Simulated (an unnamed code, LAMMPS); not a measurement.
# Liquid W at 5000 K (67 atoms): cheaper and dearer calculations compared

Aim: see how far forces and energy of liquid W at 5000 K (67 atoms) move when the settings change, and what each change costs. A setting counts as converged where the r.m.s. difference of forces stays under 1 % of the r.m.s. force.

Program: the unnamed code. Level of theory: Kohn-Sham DFT, PBE, PAW (set soft_2), plane waves. Results are calculated unless marked as measured.

**1. Starting point**

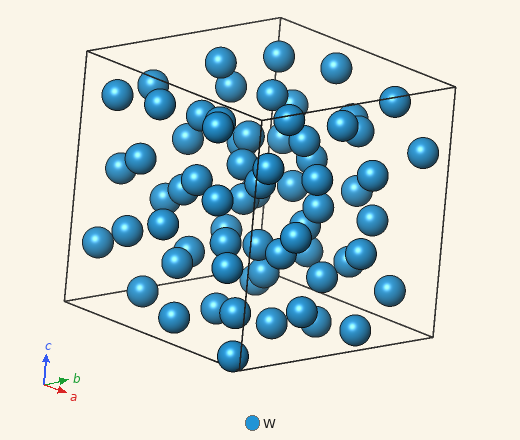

The cell as given, slightly off an axis (tungsten blue). Some periodic images of atoms are drawn too.

The cell holds 67 atoms: 67 W. Its edges and angles: a = 10.683 Å, b = 10.683 Å, c = 10.683 Å, α = 90.0°, β = 90.0°, γ = 90.0°. 67 atoms (67 W) placed at random at 16.9 g/cm³, melted at 5000 K for 10 ps at fixed volume with the EAM W potential (Zhou et al., Acta Mater. 49, 4005 (2001)). Snapshot at the end of a hold of 10 ps at 5000 K and zero pressure.

What the set-up can't give: The network of bonds at the start is that of the classical potential that made the cell, and needn't be the one that DFT or experiment would give. The levels lack spin–orbit coupling, which is large for the heavy elements here.

**2. The classical run that made the cell**

A classical potential makes the cell.

This step: classical MD, EAM W potential (Zhou et al., Acta Mater. 49, 4005 (2001)) (LAMMPS 22 Jul 2025 - Update 4).

Contents of in.lmp:

```
# melt-quench of W67
units metal
atom_style atomic
boundary p p p
region box block 0 10.6639 0 10.6639 0 10.6639
create_box 1 box
mass 1 183.8400   # W
create_atoms 1 random 67 626455 NULL overlap 1.89 maxtry 2000
pair_style eam/alloy
pair_coeff * * W_zhou.eam.alloy W
neigh_modify delay 0 every 1 check yes
thermo_style custom step time temp pe press density
thermo_modify norm yes
timestep 0.002
thermo 100
min_style cg
minimize 1e-4 1e-4 200 2000
reset_timestep 0
velocity all create 5000 626456 mom yes dist gaussian
fix lim all nve/limit 0.05
fix lan all langevin 5000 5000 0.2 626457 zero yes
thermo 500
run 1000 post no
unfix lim
unfix lan
thermo 833
fix md all nvt temp 5000 5000 0.2
run 5000 post no
unfix md
compute msd all msd com yes
thermo 1250
fix md all npt temp 5000 5000 0.2 iso 0 0 2
run 5000 post no
print "== T5000: mean square displacement over the hold $(c_msd[4]:%.2f) A^2"
unfix md
uncompute msd
write_dump all custom T5000.dump id type xs ys zs modify sort id
```

The run is started by

```bash
lmp -in in.lmp -log none -nocite
```

Numbers of over 12 decimals in the logs are rounded to 6 here.

Log:

```text
LAMMPS (22 Jul 2025 - Update 4)
Created orthogonal box = (0 0 0) to (10.6639 10.6639 10.6639)
Created 67 atoms
   Step          Time           Temp          PotEng         Press         Density
         0   0              0             -2.9675752      977279.23      16.866139
        43   0.086          0             -8.0025128     -33972.116      16.866139
Minimization stats:
  Stopping criterion = energy tolerance
  Energy initial, next-to-last, final =
     -2.96757520291438  -8.00199720628513   -8.0025128390019
  Force two-norm initial, final = 206.28254 0.92990903
  Iterations, force evaluations = 43 50
   Step          Time           Temp          PotEng         Press         Density
         0   0              5000          -8.0025128      3598.6015      16.866139
       500   1              5132.2915     -7.6028054      47778.951      16.866139
[... 4 lines left out ...]
      1666   3.332          5221.142      -7.5238582      31342.831      16.866139
      2499   4.998          4839.9839     -7.5271039      34279.676      16.866139
      3332   6.664          4562.6159     -7.6058569     -25311.976      16.866139
      4165   8.33           4449.1029     -7.4637127      51282.701      16.866139
      4998   9.996          4764.9555     -7.5720851     -3088.5293      16.866139
      5831   11.662         5084.7503     -7.5074015      10393.459      16.866139
[... 1 line left out ...]
   Step          Time           Temp          PotEng         Press         Density
[... 2 lines left out ...]
      7500   15             4470.9249     -7.2687309      3816.3815      16.129153
      8750   17.5           4778.9019     -7.3903471      14497.693      16.524678
     10000   20             4655.3161     -7.4936445      2551.8461      16.658025
     11000   22             5714.4615     -7.4878739      6059.0721      16.777841
== T5000: mean square displacement over the hold 22.28 A^2
```

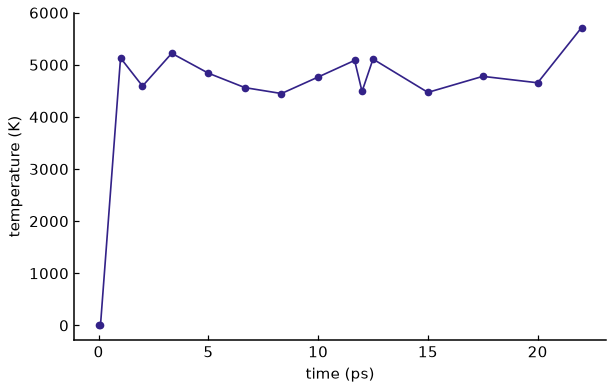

Temperature, plotted against time.

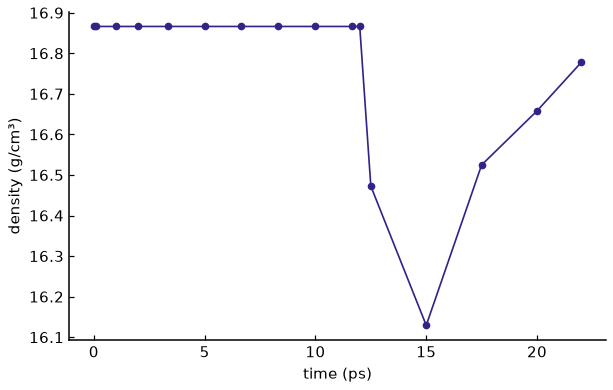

Density, plotted against time.

**3. Plane-wave single point**

The first run fixes the reference, at a cutoff of 420 eV.

Contents of input.yaml:

```yaml
crystal:
  lattice:
    - [10.68257, 0.0, 0.0]
    - [0.0, 10.68257, 0.0]
    - [0.0, 0.0, 10.68257]
  atoms:
    - { symbol: W, position: [0.44504, 0.60902, 0.15809] }
    - { symbol: W, position: [0.33198, 0.57582, 0.42475] }
    - { symbol: W, position: [0.90294, 0.84396, 0.17956] }
    - { symbol: W, position: [0.52122, 0.8205, 0.96611] }
    - { symbol: W, position: [0.57516, 0.18577, 0.85023] }
    - { symbol: W, position: [0.48796, 0.40608, 0.62802] }
    - { symbol: W, position: [0.88088, 0.53953, 0.87339] }
    - { symbol: W, position: [0.12107, 0.7448, 0.568] }
    - { symbol: W, position: [0.14978, 0.67327, 0.23671] }
    - { symbol: W, position: [0.07017, 0.29695, 0.84302] }
    - { symbol: W, position: [0.77603, 0.16405, 0.14621] }
    - { symbol: W, position: [0.81623, 0.80151, 0.44243] }
    - { symbol: W, position: [0.70116, 0.79569, 0.76761] }
    - { symbol: W, position: [0.94082, 0.01618, 0.03908] }
    - { symbol: W, position: [0.24961, 0.86641, 0.73701] }
    - { symbol: W, position: [0.73881, 0.58493, 0.50178] }
    - { symbol: W, position: [0.65141, 0.85614, 0.22499] }
    - { symbol: W, position: [0.09563, 0.48002, 0.61156] }
    - { symbol: W, position: [0.48088, 0.18014, 0.5936] }
    - { symbol: W, position: [0.74247, 0.01725, 0.89873] }
    - { symbol: W, position: [0.54516, 0.06528, 0.07749] }
    - { symbol: W, position: [0.13058, 0.8678, 0.00689] }
    - { symbol: W, position: [0.07627, 0.87486, 0.33926] }
    - { symbol: W, position: [0.37005, 0.05659, 0.88229] }
    - { symbol: W, position: [0.83679, 0.29828, 0.91664] }
    - { symbol: W, position: [0.50837, 0.99854, 0.44892] }
    - { symbol: W, position: [0.315, 0.71056, 0.9704] }
    - { symbol: W, position: [0.6929, 0.6693, 0.02149] }
    - { symbol: W, position: [0.93548, 0.66859, 0.67189] }
    - { symbol: W, position: [0.94246, 0.35463, 0.17101] }
    - { symbol: W, position: [0.55649, 0.69754, 0.36362] }
    - { symbol: W, position: [0.27024, 0.3729, 0.22355] }
    - { symbol: W, position: [0.82812, 0.32626, 0.37662] }
    - { symbol: W, position: [0.3089, 0.59565, 0.66513] }
    - { symbol: W, position: [0.2607, 0.08411, 0.63102] }
    - { symbol: W, position: [0.13464, 0.64444, 0.80878] }
    - { symbol: W, position: [0.47229, 0.35142, 0.05544] }
    - { symbol: W, position: [0.12715, 0.05989, 0.85148] }
    - { symbol: W, position: [0.22712, 0.08107, 0.3333] }
    - { symbol: W, position: [0.01182, 0.13666, 0.22069] }
    - { symbol: W, position: [0.71152, 0.4217, 0.05358] }
    - { symbol: W, position: [0.95316, 0.90571, 0.73594] }
    - { symbol: W, position: [0.84663, 0.03434, 0.36363] }
    - { symbol: W, position: [0.47793, 0.53898, 0.88434] }
    - { symbol: W, position: [0.78771, 0.59135, 0.23595] }
    - { symbol: W, position: [0.55737, 0.46105, 0.3187] }
    - { symbol: W, position: [0.95805, 0.62246, 0.37173] }
    - { symbol: W, position: [0.8846, 0.79876, 0.93546] }
    - { symbol: W, position: [0.63769, 0.21224, 0.38174] }
    - { symbol: W, position: [0.3487, 0.30176, 0.79806] }
    - { symbol: W, position: [0.3661, 0.90256, 0.18117] }
    - { symbol: W, position: [0.70153, 0.3042, 0.62616] }
    - { symbol: W, position: [0.99609, 0.59266, 0.08134] }
    - { symbol: W, position: [0.68323, 0.53333, 0.75888] }
    - { symbol: W, position: [0.06595, 0.4194, 0.3725] }
    - { symbol: W, position: [0.5195, 0.73641, 0.61348] }
    - { symbol: W, position: [0.89955, 0.15262, 0.75852] }
    - { symbol: W, position: [0.21254, 0.20365, 0.07163] }
    - { symbol: W, position: [0.2604, 0.45983, 0.96425] }
    - { symbol: W, position: [0.00053, 0.23384, 0.50032] }
    - { symbol: W, position: [0.0797, 0.99256, 0.54154] }
    - { symbol: W, position: [0.4311, 0.16406, 0.25142] }
    - { symbol: W, position: [0.73607, 0.05633, 0.59951] }
    - { symbol: W, position: [0.52007, 0.93106, 0.74764] }
    - { symbol: W, position: [0.30406, 0.28296, 0.49352] }
    - { symbol: W, position: [0.30834, 0.85038, 0.4331] }
    - { symbol: W, position: [0.91372, 0.4004, 0.68517] }
kpoints:
  mp_grid: { grid: [2, 2, 2] }
hamiltonian:
  xc: pbe
scf:
  occupations: { method: cold, width: 0.15 }
output:
  forces: true
  stress: true
  populations: true
  dos:
    method: { smearing: { sigma: 0.15 } }
    de: 0.1
    projected: { site_lists: { W: [W] } }
  eigenvalues: true
  write_density: true
  write_potential: true
  volumetric_format: npy
```

The run is started by

```bash
dft run input.yaml --threads 4 --pin off --max-ram 8192MiB --backend cpu --events-out ev --progress --plain --runs-dir out
```

Log:

```text
Engine: dft, aarch64-unknown-linux-gnu
Pseudopotentials: kind: paw
Pseudopotential: W, paw, valence charge 14, recommended cutoff 420 eV (normal), W.paw
Functional definition: PBE
  parameter kappa = 0.804
  parameter beta = 0.066725
  exchange = pbe_x(kappa = kappa, mu = beta*pi^2/3)
  correlation = pbe_c(beta = beta)
Crystal: 67 atoms, lattice volume = 1219.066 Å³
Basis set: ecut = 420 eV, 23847 PW (Γ), exchange–correlation on 144×144×144 points (8 copies of the dense FFT grid, shifted against one another)
Bands: 563, of which v1, the nominal top of the filled ones, is band 469 counted from 1 (468 counted from 0)
Symmetry: 1 space group operations
Space group: P1 (ITA 1), of the structure as read, at distance tolerance 1.1e-4 Å
k-points: 8
Non-local potential: W, projectors of the file, l = 0: 3, l = 1: 2, l = 2: 2, l = 3: 1
PAW form: soft (Blöchl's): semilocal exchange-correlation on the pseudo side does not see the compensation charge
PAW one-centre angular grid: W, 590 points (default); XC on 64 Gauss nodes
Initial density: superposition of atomic densities (neutral atoms: chi_scale 0, normalization atom), corrected by the library's trained network
Initial wavefunctions: pseudopotential atomic-orbital guess
Functional: x = pbe(κ = 0.804, μ = 0.219515), c = pbe(β = 0.066725)
SCF iter   1: F=—  HF=-695711.184261 eV  |F-HF|=—  |Δ(HF+E_count)|=         —  Δρ=9.08e-3  dr2=4.02e0  ethr=1.77e-3  ⟨swp⟩=4.0  Hψ=16552  notcnv=0
preconditioner: auto → Kerker (q_TF=auto, 2.612 Å⁻¹)  [metal: Δε(μ)=0.015 eV  Ē_g=4.312 eV  σ=0.150 eV  W_gap=0.07  n_scr=364 (ndim 8)  ℏωp=21.3 eV  f_vac=0.000  D(μ)=63.59/eV (n_scr^D=618)]
SCF iter   2: F=—  HF=-695711.000413 eV  |F-HF|=—  |Δ(HF+E_count)|=   1.84e-1  S|Δr|=    0.00e0  Δρ=4.96e-3  dr2=1.24e0  ethr=4.29e-4  ⟨swp⟩=1.0  Hψ=5184  notcnv=0
SCF iter   3: F=—  HF=-695710.925207 eV  |F-HF|=—  |Δ(HF+E_count)|=   7.52e-2  S|Δr|=    0.00e0  Δρ=6.61e-4  dr2=1.32e-2  ethr=1.32e-4  ⟨swp⟩=2.0  Hψ=4323  notcnv=0
SCF iter   4: F=—  HF=-695710.923534 eV  |F-HF|=—  |Δ(HF+E_count)|=   1.67e-3  S|Δr|=    0.00e0  Δρ=1.55e-4  dr2=6.64e-4  ethr=1.41e-6  ⟨swp⟩=2.0  Hψ=5607  notcnv=0
SCF iter   5: F=—  HF=-695710.923454 eV  |F-HF|=—  |Δ(HF+E_count)|=   7.92e-5  S|Δr|=    0.00e0  Δρ=4.40e-5  dr2=4.36e-5  ethr=7.08e-8  ⟨swp⟩=2.0  Hψ=5629  notcnv=0
SCF iter   6: F=—  HF=-695710.925494 eV  |F-HF|=—  |Δ(HF+E_count)|=   2.04e-3  S|Δr|=    0.00e0  Δρ=1.14e-5  dr2=2.85e-6  ethr=4.65e-9  ⟨swp⟩=2.0  Hψ=6134  notcnv=0
SCF iter   7: F=—  HF=-695710.925494 eV  |F-HF|=—  |Δ(HF+E_count)|=   2.48e-7  S|Δr|=    0.00e0  Δρ=2.79e-6  dr2=2.01e-7  ethr=3.03e-10  ⟨swp⟩=2.0  Hψ=5613  notcnv=0
SCF iter   8: F=-695710.925494 eV  HF=-695710.925494 eV  |F-HF|=8.73e-9  |Δ(HF+E_count)|=   2.34e-8  S|Δr|=    0.00e0  Δρ=7.68e-7  dr2=1.55e-8  ethr=1.07e-11  ⟨swp⟩=14.5  Hψ=30169  notcnv=0
SCF 1 converged in 8 iterations: F = -695710.925494 eV  dr2 = 1.55e-8
  greatest PAW one-centre occupation: 1.000 electrons in one spin orbital (limit 2), on the W atom at site 50 (counted from 0), in its partial waves of l = 0
SCF converged after 8 iterations
Stability not checked: this state was not tested for a lower state beside it, because cold or Methfessel-Paxton smearing, or corrected tetrahedra, fill the levels in a way that the test cannot read (fill_not_monotonic; see scf.lower_state_search)
Free energy (F): -695710.925494 eV
Harris-Foulkes:  -695710.925494 eV  (|F-HF|=8.73e-9)
Internal energy: -695710.950912 eV  (E = F + TS)
E sigma→0 (E₀):  -695710.933967 eV
Entropy (-TS):   0.025418 eV (0.379 meV/atom)
Fermi energy:    19.015304 eV
Step filling:    the computed levels leave a gap of 0.0021 eV = 0.0 smearing widths at the electron count; against every level under it full and every level over it empty, smearing changes F+E_penalty+E_count by +12.826 meV and its σ→0 estimate by +4.353 meV
--- Per-component energies (eV) ---
  E_band       = -8430.682669
  E_kinetic    = 30047.843174
  E_local      = -52590.799179  (includes V_loc(G=0)·N_el)
  E_nonlocal   = 131.355178
  E_hartree    = 19131.860573
  E_xc         = -17805.036674
  E_vxc        = -15895.158726  (∫ρ·V_xc dr)
  E_paw        = -573703.266745  (= ΣΔE_a)
  E_vpaw       = -8387.640185  (= ΣTr[D̂ρ^β])
  E_aug_tail   = -0.003963  (compensation charges beyond the density's cutoff)
  E_ewald      = -100922.903276
  E_smearing   = 0.025418  (= −TS)
  E_closure    = -0.000000  (closes the sum)
  Σ components = -695710.925494   (vs F -695710.925494, Δ=0.00e0)
--- Forces (eV/Å), atoms counted from 1 ---
  atom   1  W      0.08465585    -0.81762735    -0.81237193
  atom   2  W     -0.62032598    -0.62010147    -1.21111769
  atom   3  W     -1.56419539    -2.97284973     1.30455707
  atom   4  W     -0.05888745     0.85725877     1.16835963
  atom   5  W      0.80917748     1.89069394    -0.23232323
  atom   6  W     -0.58404150     4.51678768    -0.26772933
  atom   7  W      0.79467566     1.23165531     2.56258888
  atom   8  W      0.57237744     0.69466164    -2.82921423
  atom   9  W      3.64833222     0.00423344    -0.62981557
  atom  10  W      2.65673292     2.24108107     1.35842979
  atom  11  W     -2.61278027     0.03005686     0.29543757
  atom  12  W     -1.54246502     1.67183742     1.41315700
  atom  13  W      2.22771824    -2.60585302    -0.85624117
  atom  14  W      1.23024099     2.13929702    -4.04632120
[...]
atom  66  W      0.62365832    -1.29901196     0.76326858
  atom  67  W     -3.43229708    -1.24494806    -2.05123643
  max |Σ_I F_I| component: 2.13e-5 eV/Å
--- Stress (GPa, compression-positive) ---
        2.500646       1.939098       0.197191
        1.939098      -1.625678       0.531329
        0.197191       0.531329      -5.147739
  P = ⅓ Tr σ = -1.4243 GPa (-14.243 kbar)
--- Band table (eV; the first three rows and the last of 8) ---
  k-point 0: bands = ["-55.0890", "-55.0096", "-54.9825", "-54.9808", [... 547 levels ...], "21.6016", "21.6314", "21.6943", "21.7183", "21.7366", "21.7553", "21.8008", "21.8183", "21.8573", "21.8733", "21.8902", "21.9207"]
[...]
--- Löwdin populations: 67 sites ---
  site symbol       q [e]
     0      W     13.8452
     1      W     13.8596
     2      W     13.8921
[...]
66      W     13.9544
  spilling = 0.008024 (of n_electrons = 938.000000)
```

Run time: 5.3 min. Hardware: 4 threads of Arm Neoverse V2, shared host; peak memory 6.4 GiB.

The program notes that it cut back its work space to fit the memory limit.

Read from the output:

| Item | Value |
| --- | --- |
| free energy | -695710.9255 eV |
| free energy per atom | -10383.7452 eV/atom |
| SCF cycles | 8 |
| pressure | -1.424 GPa |
| r.m.s. force component | 1.598 eV/Å |
| longest force | 5.826 eV/Å |
| Fermi energy | 19.02 eV |
| levels partly filled by over 2 per cent | 76 |
| spilling of the projection | 0.008024 |

The r.m.s. force component of 1.6 eV/Å and the pressure of -1.4 GPa set the scale for the differences below.

**4. Cutoff 250 eV**

The basis is cut, and this run measures the price in accuracy. It goes from 420 to 250 eV.

input.yaml, the sections that differ from step 3:

```yaml
output:
  forces: true
  stress: true
  populations: true
  dos:
    method: { smearing: { sigma: 0.08 } }
    de: 0.1
    projected: { site_lists: { W: [W] } }
  eigenvalues: true
basis:
  ecutwfc: "250 eV"
# crystal, kpoints, hamiltonian, scf: as in step 3
```

Log:

```text
Warning: basis.ecutwfc = 250 eV is below the records' recommended 420 eV, and the density's cutoff is lower with it unless basis.ecutrho_ratio is high enough to keep the records' density cutoff: compare with a run at a higher cutoff
[...]
Crystal: 67 atoms, lattice volume = 1219.066 Å³
Basis set: ecut = 250 eV, 11019 PW (Γ), exchange–correlation on 120×120×120 points (8 copies of the dense FFT grid, shifted against one another)
Bands: 563, of which v1, the nominal top of the filled ones, is band 469 counted from 1 (468 counted from 0)
Symmetry: 1 space group operations
[...]
k-points: 8
[...]
SCF iter   1: F=—  HF=-695678.182452 eV  |F-HF|=—  |Δ(HF+E_count)|=         —  Δρ=2.01e-2  dr2=5.31e0  ethr=1.77e-3  ⟨swp⟩=4.0  Hψ=16430  notcnv=0
[...]
SCF iter   8: F=-695677.397618 eV  HF=-695677.397618 eV  |F-HF|=7.57e-9  |Δ(HF+E_count)|=   2.72e-8  S|Δr|=    0.00e0  Δρ=7.21e-7  dr2=1.40e-8  ethr=1.07e-11  ⟨swp⟩=9.0  Hψ=13642  notcnv=0
SCF 1 converged in 8 iterations: F = -695677.397618 eV  dr2 = 1.40e-8
[...]
SCF converged after 8 iterations
[...]
Free energy (F): -695677.397618 eV
[...]
Internal energy: -695677.423446 eV  (E = F + TS)
E sigma→0 (E₀):  -695677.406228 eV
Entropy (-TS):   0.025828 eV (0.385 meV/atom)
Fermi energy:    19.039519 eV
[...]
--- Forces (eV/Å), atoms counted from 1 ---
  atom   1  W      0.06855984    -0.86086533    -0.88785978
  atom   2  W     -0.62929469    -0.62958824    -1.32018857
  atom   3  W     -1.51904878    -3.00827262     1.31133430
  atom   4  W     -0.05187643     0.86229915     1.21811520
  atom   5  W      0.85119009     1.98110134    -0.26404532
  atom   6  W     -0.58771083     4.54522541    -0.28073816
  atom   7  W      0.77416661     1.22951177     2.57180462
  atom   8  W      0.47561147     0.63113893    -2.84678052
  atom   9  W      3.68136247    -0.03222608    -0.63436099
  atom  10  W      2.79104485     2.30864228     1.39653857
  atom  11  W     -2.73336985     0.07878276     0.27350971
  atom  12  W     -1.59128987     1.67378467     1.38167235
  atom  13  W      2.21804006    -2.60997528    -0.88025679
  atom  14  W      1.25830107     2.14926629    -3.96239147
[...]
atom  66  W      0.66695974    -1.34750228     0.75973587
  atom  67  W     -3.35034690    -1.16871866    -2.11982903
  max |Σ_I F_I| component: 8.59e-6 eV/Å
--- Stress (GPa, compression-positive) ---
        3.049334       2.001302       0.190251
        2.001302      -1.094070       0.458695
        0.190251       0.458695      -4.745143
  P = ⅓ Tr σ = -0.9300 GPa (-9.300 kbar)
--- Band table (eV; the first three rows and the last of 8) ---
[...]
--- Löwdin populations: 67 sites ---
  site symbol       q [e]
     0      W     13.8497
     1      W     13.8646
     2      W     13.8961
[...]
66      W     13.9581
  spilling = 0.007722 (of n_electrons = 938.000000)
```

Run time: 2.3 min. Hardware: 4 threads; peak memory 5.8 GiB; 9.1 min of CPU time.

The program notes that the cutoff lies under the one recommended for these potentials.

Forces differ from the reference by 52 meV/Å r.m.s., 3.3 % of their size, over a tolerance of 1 %; the energy by +500 meV/atom and the pressure by +0.49 GPa. The setting is coarser than the default on purpose.

(Continued in part 2 of 2.)

[Logs are printed without paths, hosts, clocks, repeated set-up lines and the standing remarks that a program may print on its own settings, such as how far it seeks lower states.]

[Hosts, paths, dates, database ids (printed as entryN), source tags and the programs' standing remarks are cut or masked in the printed files.]
